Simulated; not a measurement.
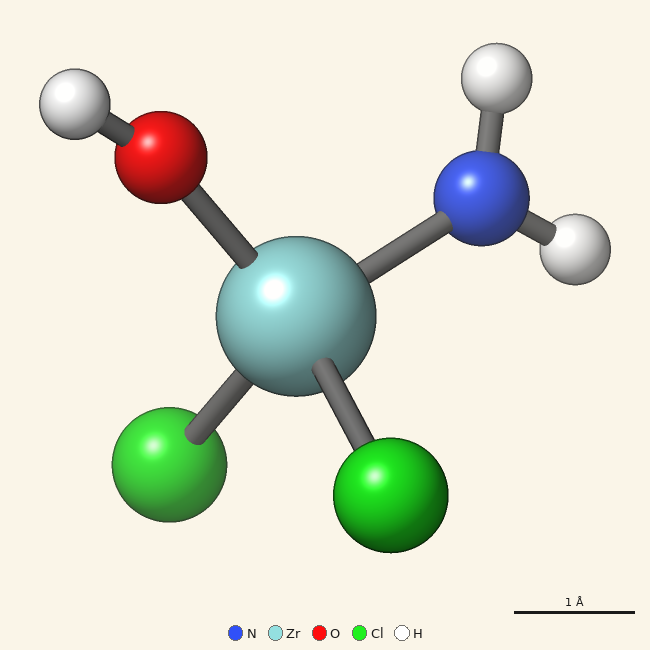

The picture shows the input geometry.

Input file:

```yaml
crystal:
  periodic: [false, false, false]
  atoms:
    - {symbol: N, position_ang: [-0.960405, 0.946476, 0.690050]}
    - {symbol: Zr, position_ang: [0.231330, -0.120365, -0.519619]}
    - {symbol: O, position_ang: [1.039186, -1.429202, 0.588064]}
    - {symbol: Cl, position_ang: [-1.076066, -1.080720, -2.237433]}
    - {symbol: Cl, position_ang: [1.820243, 1.323635, -1.506072]}
    - {symbol: H, position_ang: [-1.536939, 1.725217, 0.398449]}
    - {symbol: H, position_ang: [-1.081535, 0.795146, 1.682035]}
    - {symbol: H, position_ang: [1.564195, -2.160187, 0.904526]}
basis:
  gaussian: {orbitals: def2-SVP}
hamiltonian: {xc: {name: r2SCAN}, dispersion: d3bjatm}
md: {timestep: 0.5 fs, n_steps: 50, ensemble: nvt_langevin, temperature: 300, initial_velocities: maxwell_boltzmann, friction: 0.01, seed: 781}
```

It was started with:

```sh
dft run in.yaml --threads 2 --pin off --events-out ev --progress --plain --max-ram 32768MiB --backend cpu
```

Output (its end):

```
mean field -29905.88853596 eV, -1099.0211327573 hartree, gradient 1.0e-5 eV, S^2 0.000000; 1 other end points of the search recorded, 0 dependent functions left out
the calculation of the forces begins
reference -29905.88856976 eV, -1099.0211339993 hartree; 32, 32 occupied and 78, 78 virtual orbitals, 1157 factors
md step    50: t =    25.00 fs  T =   163.9 K  F+E_penalty+E_count = -29905.94933654 eV  E_kin = 0.169443 eV  (32 SCF iters)
Total energy: -29905.94937033 eV, -1099.0233683792 hartree
Atom 0 at    -0.988897     1.058994     0.571606 Å, force    -0.613496     0.205563     0.446758 eV/Å
Atom 1 at     0.230049    -0.126247    -0.505987 Å, force    -0.302229    -0.760586     0.932310 eV/Å
Atom 2 at     1.079388    -1.457207     0.603949 Å, force    -0.672149     1.363291    -0.698386 eV/Å
Atom 3 at    -1.089357    -1.068946    -2.229605 Å, force    -0.062995    -0.064745    -0.087490 eV/Å
Atom 4 at     1.755932     1.304395    -1.501502 Å, force     0.631999     0.518211    -0.408088 eV/Å
Atom 5 at    -1.480750     1.675265    -0.092078 Å, force     0.058693     0.030265     0.121799 eV/Å
Atom 6 at    -1.428465     1.240906     1.495826 Å, force     0.575442    -0.325702    -0.719914 eV/Å
Atom 7 at     1.350703    -2.295191     0.936465 Å, force     0.384734    -0.966298     0.413011 eV/Å
Dipole moment:    -0.173976    -0.144866     0.641206 e Å
```

Self-consistency was reached.

Cost: the run behind this (8 atoms in its input) needed 3.8 min of wall time on 2 threads of AMD EPYC 7R13. The host was shared, and the program was a development build.
